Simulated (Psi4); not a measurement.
# CH4MgO (MgMe(OH)): SCAN/jun-cc-pVTZ (density fitting, sweep point 8)

Aim: the energy change on altering one bond length of CH4MgO (MgMe(OH)) at SCAN/jun-cc-pVTZ (density fitting, sweep point 8), from 2 runs. Input form: a Python script.

Program for the calculation: Psi4 1.11.

### Step 1. Starting point

CH4MgO has 7 atoms, charge 0, and is taken as a singlet. As SMILES, `[CH3][Mg][OH]`. The shape comes from GFN2-xTB, which is rough for such elements, and wasn't checked as a minimum.

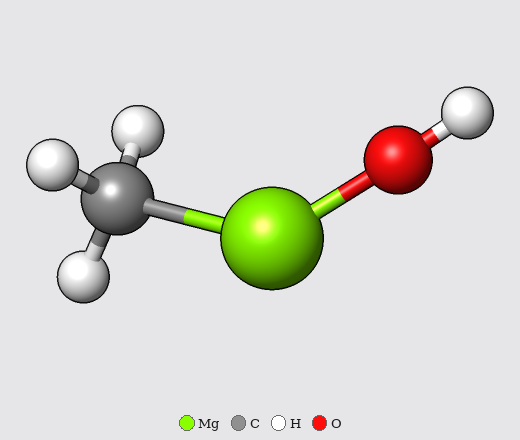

Viewed from a chosen angle; magnesium green, carbon grey, hydrogen white, oxygen red.

### Step 2. A single-point energy at SCAN/jun-cc-pVTZ (density fitting, sweep point 8)

The input, ch4mgo.py:

```python
import psi4

psi4.set_memory(1600000000)
psi4.set_num_threads(1)
psi4.set_output_file('ch4mgo.out', False)

m = psi4.geometry("""
Mg    -0.631570     0.315190    -0.766610
C     -0.119410     0.091970     1.224780
H      0.955530    -0.028010     1.277280
H     -0.604080    -0.790690     1.624220
H     -0.422580     0.965470     1.789360
O      0.168850    -0.141090    -2.189090
H      0.653260    -0.412820    -2.959940
symmetry c1
""")

psi4.set_options(dict(basis='jun-cc-pVTZ', puream=True, scf_type='df', dft_radial_points=99, dft_spherical_points=590))

e_tot = psi4.energy("scan", molecule=m)
print('E =', round(e_tot, 9))
for k, v in sorted(psi4.core.scalar_variables().items()):
    print(f'{k:45s} {v:18.10f}')
```

On the command line:

```console
python ch4mgo.py
```

ch4mgo.out:

```text
[...]
  Running in c1 symmetry.
[...]
  Nuclear repulsion =   83.942061184554177
[...]
  Multiplicity = 1
[...]
  Nalpha       = 15
  Nbeta        = 15
[...]
    Number of basis functions: 177
[...]
   @DF-RKS iter   1:  -315.05366280731545   -1.29666e-01   7.63721e-03 ADIIS/DIIS
[...]
   @DF-RKS iter   9:  -315.84393834957507   -2.80448e-07   5.67367e-07 DIIS
[...]
    Orbital Energies [Eh]
    ---------------------
    Doubly Occupied:
       1A    -46.563220     2A    -18.878233     3A     -9.981437
       4A     -3.024613     5A     -1.757549     6A     -1.756530
       7A     -1.749090     8A     -0.877691     9A     -0.612827
      10A     -0.412523    11A     -0.341987    12A     -0.340944
      13A     -0.239516    14A     -0.239256    15A     -0.214541
[...]
  @DF-RKS Final Energy:  -315.84393834957507
   => Energetics <=
    Nuclear Repulsion Energy =             83.9420611845541771
    One-Electron Energy =                -604.9536303984850747
    Two-Electron Energy =                 237.2368920141692286
    DFT Exchange-Correlation Energy =     -32.0692611498134497
    Empirical Dispersion Energy =           0.0000000000000000
    VV10 Nonlocal Energy =                  0.0000000000000000
    Total Energy =                       -315.8439383495750690
[...]
 Multipole Moments:
 ------------------------------------------------------------------------------------
     Multipole            Electronic (a.u.)      Nuclear  (a.u.)        Total (a.u.)
 ------------------------------------------------------------------------------------
 L = 1.  Multiply by 2.5417464519 to convert [e a0] to [Debye]
 Dipole X            :         -2.3047724            1.4321060           -0.8726664
 Dipole Y            :          1.1158569           -0.6586856            0.4571713
 Dipole Z            :         -4.3692415            4.0882270           -0.2810144
 Magnitude           :                                                    1.0244615
[...]
```

The script printed:

```text
E = -315.84393835
CURRENT ENERGY                                   -315.8439383496
CURRENT REFERENCE ENERGY                         -315.8439383496
DD SOLVATION ENERGY                                 0.0000000000
DFT FUNCTIONAL TOTAL ENERGY                      -315.8439383496
DFT TOTAL ENERGY                                 -315.8439383496
DFT VV10 ENERGY                                     0.0000000000
DFT XC ENERGY                                     -32.0692611498
GRID ELECTRONS ALPHA                               14.9999995541
GRID ELECTRONS BETA                                14.9999995541
GRID ELECTRONS TOTAL                               29.9999991082
NUCLEAR REPULSION ENERGY                           83.9420611846
ONE-ELECTRON ENERGY                              -604.9536303985
PCM POLARIZATION ENERGY                             0.0000000000
PE ENERGY                                           0.0000000000
SCF ITERATION ENERGY                             -315.8439383496
SCF ITERATIONS                                      9.0000000000
SCF TOTAL ENERGY                                 -315.8439383496
TWO-ELECTRON ENERGY                               237.2368920142
XC GRID RADIAL POINTS                              99.0000000000
XC GRID SPHERICAL POINTS                          590.0000000000
XC GRID TOTAL POINTS                           394168.0000000000
```

Wall time 89 s (1 thread of Intel Xeon Platinum 8375C at 2.90GHz (Ice Lake), shared host); peak memory 1.5 GiB.

### Step 3. The distorted shape, same level

The input, run.py:

```python
import psi4

psi4.set_memory('1600 MB')
psi4.set_num_threads(1)
psi4.core.set_output_file('psi4.out', False)

molecule = psi4.geometry("""
0 1
Mg    -0.243855     1.021281    -1.086145
C      0.268305     0.798061     0.905245
H      1.343245     0.678081     0.957745
H     -0.604080    -0.790690     1.624220
H     -0.034865     1.671561     1.469825
O      0.556565     0.565001    -2.508625
H      1.040975     0.293271    -3.279475
units angstrom
symmetry c1
""")

psi4.set_options({
    'basis': 'jun-cc-pVTZ',
    'puream': True,
    'scf_type': 'df',
    'dft_radial_points': 99,
    'dft_spherical_points': 590,
})

E = psi4.energy('scan', molecule=molecule)
print(f'scan energy: {E:.10f} Eh')
for k, v in sorted(psi4.core.scalar_variables().items()):
    print(f'{k:45s} {v:18.10f}')
```

On the command line:

```console
python run.py
```

psi4.out:

```text
[...]
  Running in c1 symmetry.
[...]
  Nuclear repulsion =   81.842250026818860
[...]
  Multiplicity = 1
[...]
  Nalpha       = 15
  Nbeta        = 15
[...]
    Number of basis functions: 177
[...]
   @DF-RKS iter   1:  -314.70255092915068    6.21034e-02   8.05030e-03 DIIS/ADIIS
[...]
   @DF-RKS iter  10:  -315.72388125040106   -1.38173e-07   6.73627e-07 DIIS
[...]
    Orbital Energies [Eh]
    ---------------------
    Doubly Occupied:
       1A    -46.576343     2A    -18.884093     3A    -10.043370
       4A     -3.037205     5A     -1.770051     6A     -1.769129
       7A     -1.761549     8A     -0.883404     9A     -0.601803
      10A     -0.418606    11A     -0.360390    12A     -0.267341
      13A     -0.245491    14A     -0.244304    15A     -0.220497
[...]
  @DF-RKS Final Energy:  -315.72388125040106
   => Energetics <=
    Nuclear Repulsion Energy =             81.8422500268188600
    One-Electron Energy =                -600.4362958006250892
    Two-Electron Energy =                 234.7667673358471916
    DFT Exchange-Correlation Energy =     -31.8966028124420404
    Empirical Dispersion Energy =           0.0000000000000000
    VV10 Nonlocal Energy =                  0.0000000000000000
    Total Energy =                       -315.7238812504010639
[...]
 Multipole Moments:
 ------------------------------------------------------------------------------------
     Multipole            Electronic (a.u.)      Nuclear  (a.u.)        Total (a.u.)
 ------------------------------------------------------------------------------------
 L = 1.  Multiply by 2.5417464519 to convert [e a0] to [Debye]
 Dipole X            :         -1.8001731            1.0949272           -0.7052458
 Dipole Y            :          2.1592899           -1.2727420            0.8865479
 Dipole Z            :         -4.9390481            4.3661126           -0.5729355
 Magnitude           :                                                    1.2694857
[...]
```

The script printed:

```text
scan energy: -315.7238812504 Eh
CURRENT ENERGY                                   -315.7238812504
CURRENT REFERENCE ENERGY                         -315.7238812504
DD SOLVATION ENERGY                                 0.0000000000
DFT FUNCTIONAL TOTAL ENERGY                      -315.7238812504
DFT TOTAL ENERGY                                 -315.7238812504
DFT VV10 ENERGY                                     0.0000000000
DFT XC ENERGY                                     -31.8966028124
GRID ELECTRONS ALPHA                               14.9999991093
GRID ELECTRONS BETA                                14.9999991093
GRID ELECTRONS TOTAL                               29.9999982185
NUCLEAR REPULSION ENERGY                           81.8422500268
ONE-ELECTRON ENERGY                              -600.4362958006
PCM POLARIZATION ENERGY                             0.0000000000
PE ENERGY                                           0.0000000000
SCF ITERATION ENERGY                             -315.7238812504
SCF ITERATIONS                                     10.0000000000
SCF TOTAL ENERGY                                 -315.7238812504
TWO-ELECTRON ENERGY                               234.7667673358
XC GRID RADIAL POINTS                              99.0000000000
XC GRID SPHERICAL POINTS                          590.0000000000
XC GRID TOTAL POINTS                           395395.0000000000
```

Run time: 98 s. Hardware: 1 thread of Intel Xeon Platinum 8375C at 2.90GHz (Ice Lake), shared host; peak memory 1.5 GiB.

### Step 4. Outcome

Level: SCAN/jun-cc-pVTZ (density fitting, sweep point 8).

```
                                                         quantity          value
                                        first shape: total energy  -315.84394 Eh
                                       first shape: dipole moment         2.60 D
                                         first shape: HOMO energy       -5.84 eV
                                         first shape: LUMO energy       -1.78 eV
                                       first shape: HOMO–LUMO gap        4.06 eV
                                    distorted shape: total energy  -315.72388 Eh
                                   distorted shape: dipole moment         3.23 D
                                     distorted shape: HOMO energy       -6.00 eV
                                     distorted shape: LUMO energy       -2.40 eV
                                   distorted shape: HOMO–LUMO gap        3.60 eV
energy change with the C2–H4 bond stretched from 1.083 to 1.950 Å       3.267 eV
```

What this shows: With the C2–H4 bond stretched from 1.083 to 1.950 Å the energy rises by 3.27 eV (315 kJ/mol). The first shape isn't relaxed at this level, so the change isn't measured from a minimum.
